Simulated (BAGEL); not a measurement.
# One shape, several levels: [CSO3F3]− (SMILES [O-]S(=O)(=O)C(F)(F)F)

We compute a comparison of 4 runs (B3LYP/6-31G*, B3LYP/def2-SVP, PBE0/def2-SVP, RI-MP2/def2-SVP) of [CSO3F3]−. 

The results are computed with BAGEL 1.2.2.

4 further runs of the same task are left out: 4 that didn't finish.

### 1 The structure to begin with

[CSO3F3]−: 8 atoms, total charge -1, spin state singlet. As SMILES, `[O-]S(=O)(=O)C(F)(F)F`. Geometry: relaxed at PBE0-D4/def2-TZVPD.

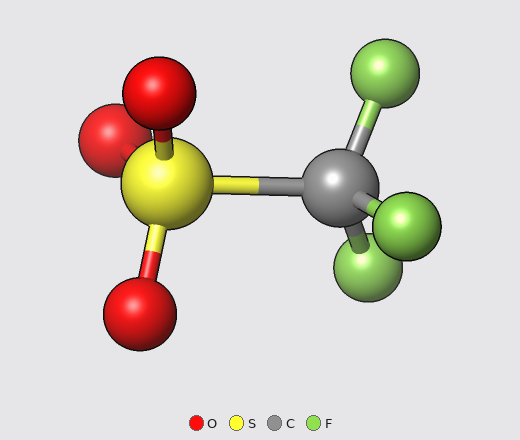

Viewed from a chosen angle; oxygen red, sulfur yellow, carbon grey, fluorine green.

### 2 A single-point energy at B3LYP/6-31G(d) (density fitting with cc-pvqz-jkfit, spherical functions) (run 1)

Input file dft.json:

```json
{ "bagel" : [

{
  "title" : "molecule",
  "basis" : "6-31gs.json",
  "df_basis" : "cc-pvqz-jkfit",
  "angstrom" : true,
  "geometry" : [
    { "atom" : "O", "xyz" : [   -0.452120,   -1.793850,    0.534600 ] },
    { "atom" : "S", "xyz" : [    0.514500,   -0.855220,    0.007850 ] },
    { "atom" : "O", "xyz" : [    1.622110,   -0.542800,    0.884460 ] },
    { "atom" : "O", "xyz" : [    0.853150,   -1.026290,   -1.388190 ] },
    { "atom" : "C", "xyz" : [   -0.440870,    0.732840,   -0.006730 ] },
    { "atom" : "F", "xyz" : [   -0.854330,    1.079580,    1.221330 ] },
    { "atom" : "F", "xyz" : [    0.292430,    1.753940,   -0.474640 ] },
    { "atom" : "F", "xyz" : [   -1.534870,    0.651830,   -0.778680 ] }
  ]
},
{
  "title" : "ks",
  "xc_func" : "b3lyp",
  "charge" : -1
},
{
  "title" : "print",
  "file" : "orbitals.molden",
  "orbitals" : true
}

]}
```

The basis set 6-31G* is read from a file made from the Basis Set Exchange's data (not shown).

Run with:

```sh
BAGEL_NUM_THREADS=1 BAGEL dft.json > dft.out
```

The log of the run:

```text
* using 1 threads per process

  ===============================================================
  ===============================================================

  *** Geometry ***

  { "atom" : "O", "xyz" : [     -0.854383,     -3.389885,      1.010248 ] },
  { "atom" : "S", "xyz" : [      0.972264,     -1.616132,      0.014834 ] },
  { "atom" : "O", "xyz" : [      3.065344,     -1.025743,      1.671387 ] },
[... 4 lines of this table left out ...]
  { "atom" : "F", "xyz" : [     -2.900484,      1.231780,     -1.471492 ] },

  Number of auxiliary basis functions:      890

  Since a DF basis is specified, we compute 2- and 3-index integrals:
    o Being stored without compression. Storage requirement is 0.096 GB

  Number of basis functions:      116
  Number of electrons      :       73

    * METHOD: MOLECULE                             1.20

  *** Kohn-Sham DFT ***

    * Removing 18240 points whose weight is below 1.00e-10
    * Grid points: 101008

  === Nuclear Repulsion ===
   555.3700217781

       - DIIS with orbital gradients will be used.

  === KS iteration (b3lyp / 6-31gs.json) ===
      0       -883.83230777          0.12280319           0.77
      1       -904.40756733          0.18341930           0.78
      2       -820.11626022          0.21903401           0.94
[... 18 lines of this table left out ...]
     21       -961.48312671          0.00000000           0.75
    * SCF iteration converged.

    * Permanent dipole moment:
           (    0.869836,    -1.445832,     0.013274) a.u.

    * METHOD: KS                                  18.67

    * METHOD: PRINT                                0.02

  ===============================================================
```

Wall time 20 s (1 thread of Intel Xeon 6975P-C (Granite Rapids), shared host); peak memory 0.64 GiB.

### 3 A single-point energy at B3LYP/def2-SVP (density fitting with cc-pvqz-jkfit) (run 2)

Input file calc.json:

```json
{ "bagel": [

{
  "title": "molecule",
  "basis": "svp",
  "df_basis": "cc-pvqz-jkfit",
  "angstrom": true,
  "geometry": [
    { "atom": "O", "xyz": [   -0.452120,   -1.793850,    0.534600 ] },
    { "atom": "S", "xyz": [    0.514500,   -0.855220,    0.007850 ] },
    { "atom": "O", "xyz": [    1.622110,   -0.542800,    0.884460 ] },
    { "atom": "O", "xyz": [    0.853150,   -1.026290,   -1.388190 ] },
    { "atom": "C", "xyz": [   -0.440870,    0.732840,   -0.006730 ] },
    { "atom": "F", "xyz": [   -0.854330,    1.079580,    1.221330 ] },
    { "atom": "F", "xyz": [    0.292430,    1.753940,   -0.474640 ] },
    { "atom": "F", "xyz": [   -1.534870,    0.651830,   -0.778680 ] }
  ]
},
{ "title": "ks", "xc_func": "b3lyp", "charge": -1 },
{ "title": "print", "file": "orbitals.molden", "orbitals": true }

]}
```

Run with:

```sh
BAGEL_NUM_THREADS=1 BAGEL calc.json > calc.out
```

The log of the run:

```text
* using 1 threads per process

  ===============================================================
  ===============================================================

  *** Geometry ***

  { "atom" : "O", "xyz" : [     -0.854383,     -3.389885,      1.010248 ] },
  { "atom" : "S", "xyz" : [      0.972264,     -1.616132,      0.014834 ] },
  { "atom" : "O", "xyz" : [      3.065344,     -1.025743,      1.671387 ] },
[... 4 lines of this table left out ...]
  { "atom" : "F", "xyz" : [     -2.900484,      1.231780,     -1.471492 ] },

  Number of auxiliary basis functions:      890

  Since a DF basis is specified, we compute 2- and 3-index integrals:
    o Being stored without compression. Storage requirement is 0.096 GB

  Number of basis functions:      116
  Number of electrons      :       73

    * METHOD: MOLECULE                             0.88

  *** Kohn-Sham DFT ***

    * Removing 18240 points whose weight is below 1.00e-10
    * Grid points: 101008

  === Nuclear Repulsion ===
   555.3700217781

       - DIIS with orbital gradients will be used.

  === KS iteration (b3lyp / svp) ===
      0       -883.59774609          0.14294415           0.82
      1       -907.56279767          0.18724931           0.75
      2       -837.41245171          0.21303993           0.73
[... 18 lines of this table left out ...]
     21       -960.94534874          0.00000000           1.02
    * SCF iteration converged.

    * Permanent dipole moment:
           (    0.794056,    -1.319873,     0.012117) a.u.

    * METHOD: KS                                  18.28

    * METHOD: PRINT                                0.02

  ===============================================================
```

Run time: 20 s. Hardware: 1 thread of Intel Xeon 6975P-C (Granite Rapids), shared host; peak memory 0.64 GiB.

Run 3 isn't shown in full; the table further down has it.

### 4 A single-point energy at RI-MP2/def2-SVP (density fitting with cc-pvqz-jkfit) (run 4)

Input file mp2.json:

```json
{ "bagel" : [

{
  "title" : "molecule",
  "basis" : "svp",
  "df_basis" : "cc-pvqz-jkfit",
  "angstrom" : true,
  "geometry" : [
    { "atom" : "O", "xyz" : [   -0.452120,   -1.793850,    0.534600 ] },
    { "atom" : "S", "xyz" : [    0.514500,   -0.855220,    0.007850 ] },
    { "atom" : "O", "xyz" : [    1.622110,   -0.542800,    0.884460 ] },
    { "atom" : "O", "xyz" : [    0.853150,   -1.026290,   -1.388190 ] },
    { "atom" : "C", "xyz" : [   -0.440870,    0.732840,   -0.006730 ] },
    { "atom" : "F", "xyz" : [   -0.854330,    1.079580,    1.221330 ] },
    { "atom" : "F", "xyz" : [    0.292430,    1.753940,   -0.474640 ] },
    { "atom" : "F", "xyz" : [   -1.534870,    0.651830,   -0.778680 ] }
  ]
},
{
  "title" : "hf",
  "charge" : -1
},
{
  "title" : "mp2",
  "charge" : -1,
  "ncore" : 12
}

]}
```

Run with:

```sh
BAGEL_NUM_THREADS=1 BAGEL mp2.json > mp2.out
```

The log of the run:

```text
* using 1 threads per process

  ===============================================================
  ===============================================================

  *** Geometry ***

  { "atom" : "O", "xyz" : [     -0.854383,     -3.389885,      1.010248 ] },
  { "atom" : "S", "xyz" : [      0.972264,     -1.616132,      0.014834 ] },
  { "atom" : "O", "xyz" : [      3.065344,     -1.025743,      1.671387 ] },
[... 4 lines of this table left out ...]
  { "atom" : "F", "xyz" : [     -2.900484,      1.231780,     -1.471492 ] },

[... 23 lines left out ...]
    * SCF iteration converged.
[... 1 line left out ...]
    * Permanent dipole moment:
[... 2 lines left out ...]
    * METHOD: HF                                   4.62

  *** RHF ***

  === Nuclear Repulsion ===
   555.3700217781

      * DIIS with orbital gradients will be used.

  === RHF iteration (svp) ===
      0       -957.69418084          0.00000000           0.31
    * SCF iteration converged.

    * Permanent dipole moment:
           (    0.827438,    -1.375388,     0.012615) a.u.

  === DF-MP2 calculation ===

    * freezing 12 orbitals
    * 3-index integral transformation done
    * assembly done

      MP2 correlation energy:   -1.3637405378      0.33

      MP2 total energy:       -959.0579213729

    * METHOD: MP2                                  0.98

  ===============================================================
```

Run time: 6.9 s. Hardware: 1 thread of Intel Xeon 6975P-C (Granite Rapids), shared host; peak memory 0.32 GiB.

### 5 All runs side by side

```
run                                                                   level  frozen core orbitals  energy (Eh)  HOMO energy (eV)  LUMO energy (eV)  HOMO–LUMO gap (eV)  wall time
  1  B3LYP/6-31G* (density fitting with cc-pvqz-jkfit, spherical functions)                     –  -961.483127             -1.95              7.97                9.91       20 s
  2                     B3LYP/def2-SVP (density fitting with cc-pvqz-jkfit)                     –  -960.945349             -1.91              7.90                9.81       20 s
  3                      PBE0/def2-SVP (density fitting with cc-pvqz-jkfit)                     –  -960.257562             -2.31              8.08               10.38       18 s
  4                    RI-MP2/def2-SVP (density fitting with cc-pvqz-jkfit)                    12  -959.057921                 –                 –                   –      6.9 s
```

### 6 Results

| quantity | value |
| --- | --- |
| run 4: total energy | -959.05792 Eh |
| run 4: correlation energy (12 core orbitals frozen) | -1363.7 mEh |

What this shows: Over runs 1, 2, 3 the HOMO–LUMO gap runs from 9.81 eV (B3LYP/def2-SVP) to 10.38 eV (PBE0/def2-SVP). The empty levels of an anion lie above zero and hang on the basis. Totals of different functionals can't be ranked against each other. All runs together took 65 s, the longest 20 s.
